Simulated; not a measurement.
## Simulated STM of Rh(100)-c(2x2)-S, hollow site

Wanted: filled- and empty-state images of Rh(100)-c(2x2)-S, hollow site.

Method: plane-wave DFT, PBEsol, built-in PAW, in the first sound run; inputs show where later runs differ.

### Step 1. Starting point

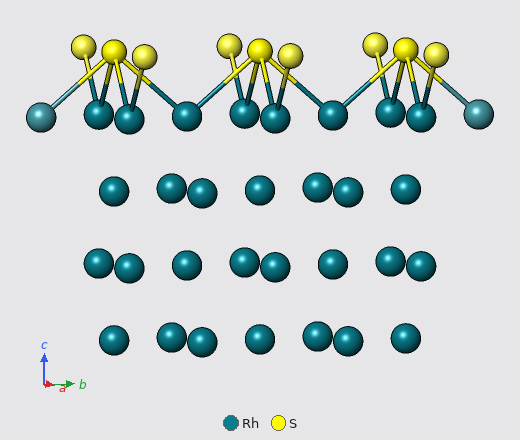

Start, viewed from the side, with the c axis up; rhodium blue, sulfur yellow. 1×2×1 cells are drawn. Some periodic images of atoms are drawn too.

The cell holds 9 atoms: 8 Rh and 1 S. Its edges and angles: a = 3.800 Å, b = 3.800 Å, c = 24.354 Å, α = 90.0°, β = 90.0°, γ = 90.0°. Vacuum lies along c.

### Step 2. Relaxation

The structure is relaxed first, because levels and dipoles at a surface follow the positions of the outer atoms.

The input, input.yaml:

```yaml
crystal:
  lattice:
    - [3.8, 0.0, 0.0]
    - [0.0, 3.8, 0.0]
    - [0.0, 0.0, 24.3537641912]
  atoms:
    - { symbol: Rh, position: [0.0, 0.5, 0.3490220211] }
    - { symbol: Rh, position: [0.5, 0.0, 0.3490220211] }
    - { symbol: Rh, position: [0.0, 0.0, 0.4270387082] }
    - { symbol: Rh, position: [0.5, 0.5, 0.4270387082] }
    - { symbol: Rh, position: [0.0, 0.5, 0.5050553953] }
    - { symbol: Rh, position: [0.5, 0.0, 0.5050553953] }
    - { symbol: Rh, position: [0.0, 0.0, 0.5830720823] }
    - { symbol: Rh, position: [0.5, 0.5, 0.5830720823] }
    - { symbol: S, position: [0.5, 0.0, 0.6509779789] }
kpoints:
  mp_grid: { grid: [7, 7, 1] }
hamiltonian:
  xc: pbesol
scf:
  occupations: { method: fermi_dirac, width: 0.1 }
  convergence: { dr2_threshold: 1.0e-08 }
efield:
  axis: 3
  dipole_correction: true
  ramp_position: 0.97
  ramp_width: 0.06
relax:
  f_tol: 0.015
  max_steps: 90
  constraints: [{ sites: [0, 1, 2, 3] }]
output:
  write_potential: true
  write_density: true
  volumetric_format: npy
```

The run is started by

```sh
$ dft run input.yaml --threads 4 --pin off --max-ram 6144MiB --backend cpu --events-out ev --progress --plain --runs-dir out
```

Numbers of over 12 decimals in the logs are rounded to 6 here.

The program printed:

```text
Engine: dft, aarch64-unknown-linux-gnu
Pseudopotentials: kind: paw
Pseudopotential: Rh, paw, valence charge 17, recommended cutoff 420 eV (normal), Rh.paw
Pseudopotential: S, paw, valence charge 6, recommended cutoff 420 eV (normal), S.paw
Functional definition: PBEsol
  exchange = pbesol_x
  correlation = pbesol_c
Crystal: 9 atoms, lattice volume = 351.668 Å³
Basis set: ecut = 420 eV, 6873 PW (Γ), exchange–correlation on 54×54×360 points (8 copies of the dense FFT grid, shifted against one another)
Bands: 86, of which v1, the nominal top of the filled ones, is band 71 counted from 1 (70 counted from 0)
Symmetry: 8 space group operations
Space group: P4mm (ITA 99), of the structure as read, at distance tolerance 7.1e-5 Å
k-points: 10 of 49
Non-local potential: Rh, projectors of the file, l = 0: 3, l = 1: 2, l = 2: 2, l = 3: 1
Non-local potential: S, projectors of the file, l = 0: 2, l = 1: 2, l = 2: 2
PAW form: soft (Blöchl's): semilocal exchange-correlation on the pseudo side does not see the compensation charge
PAW frozen core: Rh, regenerated for the run's functional, and the local potential with it (the file was generated under x = pbe(κ = 0.804, μ = 0.219515), c = pbe(β = 0.066725))
PAW frozen core: S, regenerated for the run's functional, and the local potential with it (the file was generated under x = pbe(κ = 0.804, μ = 0.219515), c = pbe(β = 0.066725))
PAW one-centre angular grid: Rh, 590 points (default); XC on 64 Gauss nodes
PAW one-centre angular grid: S, 110 points (default); XC on 64 Gauss nodes
Initial density: superposition of atomic densities (neutral atoms: chi_scale 0, normalization atom), corrected by the library's trained network
Initial wavefunctions: pseudopotential atomic-orbital guess
Functional: x = pbesol(κ = 0.804, μ = 0.123457), c = pbesol(β = 0.046)
SCF iter   1: F=—  HF=-51592.509830 eV  |F-HF|=—  |Δ(HF+E_count)|=         —  Δρ=1.10e-2  dr2=2.98e0  ethr=1.77e-3  p=0.016 e·Å  D=8.27e-3 V/Å  ΔV_dip=-0.20 eV  dr2_dipole=8.40e-1  V_vac-E_F(+/−)=4.66/4.86 eV  ⟨swp⟩=8.4  Hψ=4141  notcnv=0  defer=8
efield: sawtooth ramp at fractional position 0.9700 (set: `efield.ramp_position`, or a place that a band, a saddle search or an elastic batch's reference lends), width 0.0600; the density the first Hamiltonian is built on has a dipole p = 0.016 e·Å; the dipole correction subtracts the counter field D = 8.27e-3 V/Å, which shifts the + side's vacuum level by -0.20 eV against the − side's; the planar-averaged density in the ramp window peaks in size at 5.2e-6 e/Å³
preconditioner: auto → LDOS  [metal: Δε(μ)=0.050 eV  Ē_g=5.810 eV  σ=0.100 eV  W_gap=0.12  n_scr=74 (ndim 8)  ℏωp=17.5 eV  f_vac=0.585  D(μ)=11.95/eV (n_scr^D=106)  β→1.0]
SCF iter   2: F=—  HF=-51592.438759 eV  |F-HF|=—  |Δ(HF+E_count)|=   7.11e-2  Δρ=6.30e-3  dr2=1.36e-1  ethr=1.77e-3  p=-0.006 e·Å  D=-2.98e-3 V/Å  ΔV_dip=0.07 eV  dr2_dipole=4.28e-3  V_vac-E_F(+/−)=5.25/5.18 eV  ⟨swp⟩=2.2  Hψ=1065  notcnv=0  defer=15
SCF iter   3: F=—  HF=-51592.417350 eV  |F-HF|=—  |Δ(HF+E_count)|=   2.14e-2  Δρ=2.30e-3  dr2=2.22e-2  ethr=9.55e-5  p=-0.006 e·Å  D=-2.98e-3 V/Å  ΔV_dip=0.07 eV  dr2_dipole=8.56e-4  V_vac-E_F(+/−)=5.21/5.13 eV  ⟨swp⟩=3.0  Hψ=1971  notcnv=0  defer=15
SCF iter   4: F=—  HF=-51592.413442 eV  |F-HF|=—  |Δ(HF+E_count)|=   3.91e-3  Δρ=4.99e-4  dr2=2.28e-3  ethr=1.57e-5  p=-0.003 e·Å  D=-1.78e-3 V/Å  ΔV_dip=0.04 eV  dr2_dipole=2.39e-5  V_vac-E_F(+/−)=5.20/5.16 eV  ⟨swp⟩=2.2  Hψ=1305  notcnv=0  defer=15
SCF iter   5: F=—  HF=-51592.413361 eV  |F-HF|=—  |Δ(HF+E_count)|=   8.11e-5  Δρ=2.19e-4  dr2=3.22e-4  ethr=1.61e-6  p=-0.002 e·Å  D=-1.28e-3 V/Å  ΔV_dip=0.03 eV  dr2_dipole=1.79e-6  V_vac-E_F(+/−)=5.21/5.18 eV  ⟨swp⟩=2.2  Hψ=1242  notcnv=0  defer=15
SCF iter   6: F=—  HF=-51592.413372 eV  |F-HF|=—  |Δ(HF+E_count)|=   1.06e-5  Δρ=7.60e-5  dr2=3.11e-5  ethr=2.27e-7  p=-0.002 e·Å  D=-9.72e-4 V/Å  ΔV_dip=0.02 eV  dr2_dipole=5.11e-9  V_vac-E_F(+/−)=5.21/5.19 eV  ⟨swp⟩=2.0  Hψ=1074  notcnv=0  defer=15
SCF iter   7: F=—  HF=-51592.413372 eV  |F-HF|=—  |Δ(HF+E_count)|=   2.07e-7  Δρ=2.00e-5  dr2=1.42e-6  ethr=2.19e-8  p=-0.002 e·Å  D=-7.89e-4 V/Å  ΔV_dip=0.02 eV  dr2_dipole=1.87e-10  V_vac-E_F(+/−)=5.21/5.19 eV  ⟨swp⟩=2.1  Hψ=1252  notcnv=0  defer=14
SCF iter   8: F=—  HF=-51592.412878 eV  |F-HF|=—  |Δ(HF+E_count)|=   4.94e-4  Δρ=7.00e-6  dr2=3.54e-7  ethr=9.98e-10  p=-0.001 e·Å  D=-7.48e-4 V/Å  ΔV_dip=0.02 eV  dr2_dipole=4.46e-10  V_vac-E_F(+/−)=5.21/5.19 eV  ⟨swp⟩=2.5  Hψ=1719  notcnv=0  defer=14
SCF iter   9: F=—  HF=-51592.412879 eV  |F-HF|=—  |Δ(HF+E_count)|=   3.36e-7  Δρ=2.59e-6  dr2=2.91e-8  ethr=2.49e-10  p=-0.001 e·Å  D=-7.35e-4 V/Å  ΔV_dip=0.02 eV  dr2_dipole=8.02e-11  V_vac-E_F(+/−)=5.21/5.19 eV  ⟨swp⟩=2.0  Hψ=1218  notcnv=0  defer=14
SCF iter  10: F=-51592.412879 eV  HF=-51592.412879 eV  |F-HF|=1.62e-8  |Δ(HF+E_count)|=   6.92e-8  Δρ=8.93e-7  dr2=4.12e-9  ethr=7.04e-12  p=-0.001 e·Å  D=-7.24e-4 V/Å  ΔV_dip=0.02 eV  dr2_dipole=3.18e-10  V_vac-E_F(+/−)=5.21/5.19 eV  ⟨swp⟩=10.0  Hψ=6366  notcnv=0
SCF 1 converged in 10 iterations: F = -51592.412879 eV  dr2 = 4.12e-9
  greatest PAW one-centre occupation: 1.000 electrons in one spin orbital (limit 2), on the Rh atom at site 4 (counted from 0), in its partial waves of l = 0
relax step   1: F+E_penalty+E_count = -51592.41287864 eV  Δ(F+E_penalty+E_count) = +0.000e0 eV  max|allowed force component| = 3.092e0 eV/Å  Δτ_max = 0.0000 Å  (10 SCF iters, accepted)
Initial density: handed on by an earlier stage of this run
Initial wavefunctions: those handed on with the density
iter 1 solved again at ethr=8.50e-5 eV; its pass at ethr=3.10e-3 eV (dr2=1.21e-1 eV) is discarded
SCF iter   1: F=—  HF=-51592.902442 eV  |F-HF|=—  |Δ(HF+E_count)|=         —  Δρ=5.22e-3  dr2=1.33e-1  ethr=8.50e-5  p=-0.001 e·Å  D=-7.24e-4 V/Å  ΔV_dip=0.02 eV  dr2_dipole=9.45e-3  V_vac-E_F(+/−)=5.21/5.19 eV  ⟨swp⟩=1.9  Hψ=3221  notcnv=0  defer=14
efield: sawtooth ramp at fractional position 0.9700 (set: `efield.ramp_position`, or a place that a band, a saddle search or an elastic batch's reference lends), width 0.0600; the density the first Hamiltonian is built on has a dipole p = -0.001 e·Å; the dipole correction subtracts the counter field D = -7.24e-4 V/Å, which shifts the + side's vacuum level by +0.02 eV against the − side's; the planar-averaged density in the ramp window peaks in size at 3.7e-6 e/Å³
preconditioner: auto → LDOS  [metal: Δε(μ)=0.044 eV  Ē_g=5.971 eV  σ=0.100 eV  W_gap=0.11  n_scr=74 (ndim 8)  ℏωp=17.5 eV  f_vac=0.590  D(μ)=11.74/eV (n_scr^D=98)  β→1.0]
[...]
SCF iter   7: F=—  HF=-51593.020536 eV  |F-HF|=—  |Δ(HF+E_count)|=   4.99e-4  Δρ=1.19e-5  dr2=9.13e-7  ethr=5.33e-9  p=0.007 e·Å  D=3.54e-3 V/Å  ΔV_dip=-0.09 eV  dr2_dipole=2.39e-9  V_vac-E_F(+/−)=5.03/5.12 eV  ⟨swp⟩=2.1  Hψ=1177  notcnv=0  defer=14
SCF iter   8: F=—  HF=-51593.020536 eV  |F-HF|=—  |Δ(HF+E_count)|=   6.08e-7  Δρ=3.75e-6  dr2=4.88e-8  ethr=6.43e-10  p=0.007 e·Å  D=3.50e-3 V/Å  ΔV_dip=-0.09 eV  dr2_dipole=6.95e-10  V_vac-E_F(+/−)=5.03/5.12 eV  ⟨swp⟩=2.0  Hψ=1245  notcnv=0  defer=14
SCF iter   9: F=-51593.020536 eV  HF=-51593.020536 eV  |F-HF|=2.13e-8  |Δ(HF+E_count)|=   1.19e-7  Δρ=9.25e-7  dr2=5.23e-9  ethr=7.04e-12  p=0.007 e·Å  D=3.49e-3 V/Å  ΔV_dip=-0.08 eV  dr2_dipole=1.75e-9  V_vac-E_F(+/−)=5.03/5.12 eV  ⟨swp⟩=10.2  Hψ=6494  notcnv=0
SCF 3 converged in 9 iterations: F = -51593.020536 eV  dr2 = 5.23e-9
relax step   3: F+E_penalty+E_count = -51593.02053633 eV  Δ(F+E_penalty+E_count) = -1.300e-1 eV  max|allowed force component| = 1.052e-1 eV/Å  Δτ_max = 0.1944 Å  (9 SCF iters, accepted)
[...]
relax step   4: F+E_penalty+E_count = -51593.02231189 eV  Δ(F+E_penalty+E_count) = -1.776e-3 eV  max|allowed force component| = 6.798e-2 eV/Å  Δτ_max = 0.0335 Å  (8 SCF iters, accepted)
SCF iter   1: F=—  HF=-51593.023834 eV  |F-HF|=—  |Δ(HF+E_count)|=         —  Δρ=9.33e-4  dr2=3.72e-3  ethr=1.59e-5  p=0.007 e·Å  D=3.69e-3 V/Å  ΔV_dip=-0.09 eV  dr2_dipole=8.65e-4  V_vac-E_F(+/−)=5.02/5.11 eV  ⟨swp⟩=2.4  Hψ=1604  notcnv=0  defer=14
efield: sawtooth ramp at fractional position 0.9700 (set: `efield.ramp_position`, or a place that a band, a saddle search or an elastic batch's reference lends), width 0.0600; the density the first Hamiltonian is built on has a dipole p = 0.007 e·Å; the dipole correction subtracts the counter field D = 3.69e-3 V/Å, which shifts the + side's vacuum level by -0.09 eV against the − side's; the planar-averaged density in the ramp window peaks in size at 4.3e-6 e/Å³
preconditioner: auto → LDOS  [metal: Δε(μ)=0.033 eV  Ē_g=6.095 eV  σ=0.100 eV  W_gap=0.08  n_scr=74 (ndim 8)  ℏωp=17.5 eV  f_vac=0.596  D(μ)=11.06/eV (n_scr^D=82)  β→1.0]
SCF iter   2: F=—  HF=-51593.023628 eV  |F-HF|=—  |Δ(HF+E_count)|=   2.06e-4  Δρ=4.17e-4  dr2=6.12e-4  ethr=2.62e-6  p=0.007 e·Å  D=3.59e-3 V/Å  ΔV_dip=-0.09 eV  dr2_dipole=2.85e-5  V_vac-E_F(+/−)=5.03/5.11 eV  ⟨swp⟩=2.2  Hψ=1467  notcnv=0  defer=14
SCF iter   3: F=—  HF=-51593.023546 eV  |F-HF|=—  |Δ(HF+E_count)|=   8.17e-5  Δρ=1.71e-4  dr2=1.23e-4  ethr=4.31e-7  p=0.007 e·Å  D=3.73e-3 V/Å  ΔV_dip=-0.09 eV  dr2_dipole=5.10e-6  V_vac-E_F(+/−)=5.02/5.11 eV  ⟨swp⟩=2.0  Hψ=1385  notcnv=0  defer=14
SCF iter   4: F=—  HF=-51593.023516 eV  |F-HF|=—  |Δ(HF+E_count)|=   3.07e-5  Δρ=2.36e-5  dr2=4.65e-6  ethr=8.67e-8  p=0.007 e·Å  D=3.64e-3 V/Å  ΔV_dip=-0.09 eV  dr2_dipole=3.28e-9  V_vac-E_F(+/−)=5.03/5.11 eV  ⟨swp⟩=3.4  Hψ=1717  notcnv=0  defer=14
SCF iter   5: F=—  HF=-51593.022998 eV  |F-HF|=—  |Δ(HF+E_count)|=   5.18e-4  Δρ=7.67e-6  dr2=6.59e-7  ethr=3.28e-9  p=0.007 e·Å  D=3.61e-3 V/Å  ΔV_dip=-0.09 eV  dr2_dipole=6.00e-8  V_vac-E_F(+/−)=5.03/5.11 eV  ⟨swp⟩=2.0  Hψ=1366  notcnv=0  defer=14
SCF iter   6: F=—  HF=-51593.022998 eV  |F-HF|=—  |Δ(HF+E_count)|=   8.40e-7  Δρ=2.84e-6  dr2=6.19e-8  ethr=4.64e-10  p=0.007 e·Å  D=3.61e-3 V/Å  ΔV_dip=-0.09 eV  dr2_dipole=3.44e-10  V_vac-E_F(+/−)=5.03/5.11 eV  ⟨swp⟩=2.0  Hψ=1256  notcnv=0  defer=14
SCF iter   7: F=-51593.022999 eV  HF=-51593.022999 eV  |F-HF|=2.67e-8  |Δ(HF+E_count)|=   1.90e-7  Δρ=1.27e-6  dr2=4.78e-9  ethr=7.04e-12  p=0.007 e·Å  D=3.61e-3 V/Å  ΔV_dip=-0.09 eV  dr2_dipole=9.68e-12  V_vac-E_F(+/−)=5.03/5.11 eV  ⟨swp⟩=10.0  Hψ=6462  notcnv=0
SCF 5 converged in 7 iterations: F = -51593.022999 eV  dr2 = 4.78e-9
relax step   5: F+E_penalty+E_count = -51593.02299863 eV  Δ(F+E_penalty+E_count) = -6.867e-4 eV  max|allowed force component| = 6.054e-3 eV/Å  Δτ_max = 0.0118 Å  (7 SCF iters, accepted)
NSCF: frozen V_eff on 10 k-points
the band table was solved once a step of the walk had ended and its energy, with any forces and stress, was formed, with the checks that follow a solve (4654 applications of the Hamiltonian). They found nothing against the state; the energy, forces and stress were not computed again (output.eigenvalues in the input reference)
WARN: The output density's exchange-correlation potential varies sharply where the density is thin. Do not read a vacuum level from v_tot or v_xc, or from such a field of the output density. On a cell that repeats whose density bears no net charge and no dipole along the vacuum's axis use v_es (v_loc + v_h of the components); under efield.dipole_correction with no amplitude use v_es + v_field, which holds any externa [...]
SCF converged after 7 iterations
Free energy (F): -51593.022999 eV
Harris-Foulkes:  -51593.022999 eV  (|F-HF|=2.67e-8)
Internal energy: -51592.646609 eV  (E = F + TS)
E sigma→0 (E₀):  -51592.834804 eV
Entropy (-TS):   -0.376390 eV (-41.821 meV/atom)
Fermi energy:    4.125377 eV
Dipole field:    D = 0.003608 V/Å  (p = 0.007013 e·Å, saw-weighted, corrected)
Work function:   Φ+ = 5.0266 eV   Φ− = 5.1144 eV
Levels:          The Fermi level and band energies are counted from a zero that moves with the ramp; work functions are not
--- Per-component energies (eV) ---
  E_band       = -3161.960628
  E_kinetic    = 4692.167255
  E_local      = -248998.624911  (includes V_loc(G=0)·N_el)
  E_nonlocal   = 2886.385735
  E_hartree    = 121372.841914
  E_xc         = -1856.394883
  E_vxc        = -2304.869605  (∫ρ·V_xc dr)
  E_paw        = -28777.940613  (= ΣΔE_a)
  E_vpaw       = -2183.047976  (= ΣTr[D̂ρ^β])
  E_aug_tail   = 0.006481  (compensation charges beyond the density's cutoff)
  E_efield     = 0.000013  (sawtooth field / dipole correction)
  E_vefield    = 0.341550  (∫n·V_field dr)
  E_ewald      = 99086.640854
  E_core_change = 2.271547  (= ΣΔE_core)
  E_smearing   = -0.376390  (= −TS)
  E_closure    = -0.000000  (closes the sum)
  Σ components = -51593.022999   (vs F -51593.022999, Δ=0.00e0)
--- Forces (eV/Å), atoms counted from 1 ---
  atom   1  Rh     0.00000000     0.00000000     0.68950506
  atom   2  Rh    -0.00000000     0.00000000     0.78178554
  atom   3  Rh     0.00000000     0.00000000    -0.73498326
  atom   4  Rh     0.00000000     0.00000000    -0.73498326
  atom   5  Rh     0.00000000     0.00000000     0.00303185
  atom   6  Rh     0.00000000     0.00000000    -0.00605401
  atom   7  Rh     0.00000000     0.00000000    -0.00053928
  atom   8  Rh    -0.00000000     0.00000000    -0.00053928
  atom   9  S      0.00000000     0.00000000     0.00271941
  max |Σ_I F_I| component: 5.72e-5 eV/Å
--- Band table (eV; the first three rows and the last of 10) ---
  k-point 0: bands = [... 67 lower, 4.2106, 4.2547, 4.6892, 4.6892, 4.7192, 4.7465, 5.0445, 5.0609, ... 11 higher]
  k-point 1: bands = [... 67 lower, 4.0413, 4.1974, 4.3194, 4.3330, 4.5652, 4.6901, 4.7380, 4.7948, ... 11 higher]
  k-point 2: bands = [... 67 lower, 3.5810, 3.6435, 3.8751, 3.9917, 4.1102, 4.1531, 4.2556, 4.5866, ... 11 higher]
  k-point 9: bands = [... 67 lower, 3.7320, 3.7351, 3.9043, 4.2266, 4.3547, 4.3855, 4.5507, 4.5569, ... 11 higher]
--- Relaxed structure (5 steps of the walk, 5 accepted, 0 SCFs on fresh bases) ---
  F+E_penalty+E_count = -51593.02299863 eV   max|allowed force component| = 6.054e-3 eV/Å
  atoms:
    - { symbol: Rh, position: [0.0, 0.5, 0.349022] }
    - { symbol: Rh, position: [0.5, 0.0, 0.349022] }
    - { symbol: Rh, position: [0.0, 0.0, 0.4270387082] }
    - { symbol: Rh, position: [0.5, 0.5, 0.4270387082] }
    - { symbol: Rh, position: [0, 0.5, 0.503648] }
    - { symbol: Rh, position: [0.5, 0.0, 0.502251] }
    - { symbol: Rh, position: [0, 0.0, 0.582717] }
    - { symbol: Rh, position: [0.5, 0.5, 0.582717] }
    - { symbol: S, position: [0.5, 0.0, 0.635811] }
```

Wall time 39 s (4 threads of Arm Neoverse V2, shared host); peak memory 0.97 GiB.

Step by step:

```tsv
step	energy less that of the first step (eV)	largest force component (eV/Å)
1	0.0000	3.0925
2	-0.4777	1.3746
3	-0.6077	0.1052
4	-0.6094	0.0680
5	-0.6101	0.0061
```

The run keeps the 8 symmetry operations that it works with, so distortions that break them were not tested.

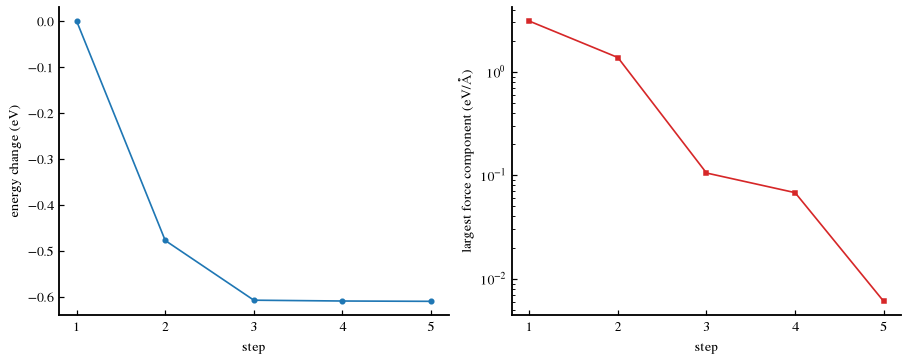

Energy and largest force along the relaxation.

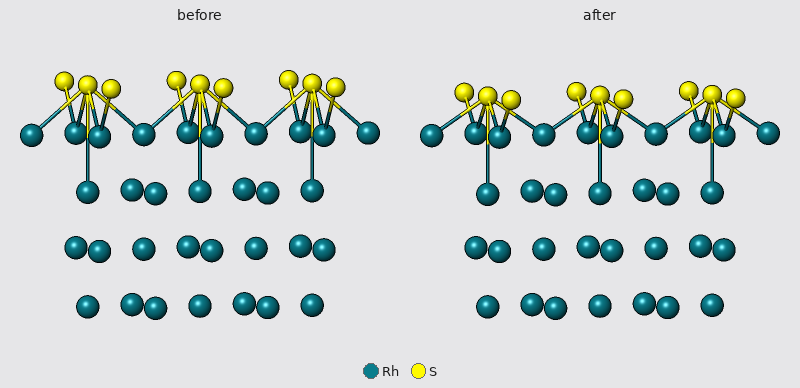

The structure before and after the relaxation, drawn at the same scale.

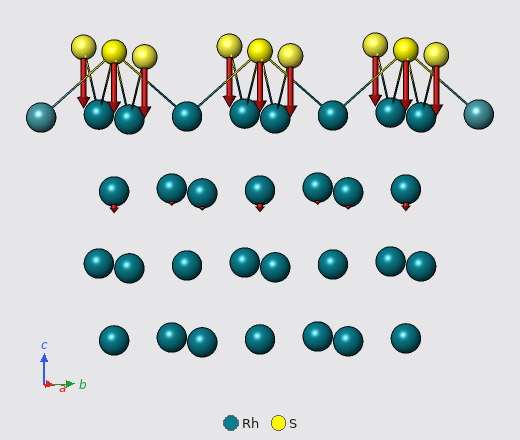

Displacements in the relaxation, exaggerated; the longest in the cell stands for 0.37 Å. 1×2×1 cells are drawn. Some periodic images of atoms are drawn too.

The atoms that moved most (Å):

```tsv
atom	dx	dy	dz	length
S9	0.000	0.000	-0.369	0.369
Rh6	0.000	0.000	-0.068	0.068
Rh5	0.000	0.000	-0.034	0.034
Rh8	0.000	0.000	-0.009	0.009
Rh7	0.000	0.000	-0.009	0.009
```

Numbers from this step:

| Item | Value |
| --- | --- |
| energy at zero smearing | -51592.8348 eV |
| work function, upper face | 5.027 eV |
| work function, lower face | 5.114 eV |
| dipole along the normal | 0.007013 e·Å |
| step between the vacuum levels | -0.08788 eV |

The relaxation took 5 steps and lowered the energy by 0.61 eV; the largest force on the free atoms ends at 0.0061 eV/Å.

The work function of the upper face is 5.03 eV.

(Part 1 of 4 ends here.)

[Logs are printed without paths, hosts, clocks, repeated set-up lines and the standing remarks that a program may print on its own settings, such as how far it seeks lower states.]

[Hosts, paths, dates, database ids (printed as entryN), source tags and the programs' standing remarks are cut or masked in the printed files.]
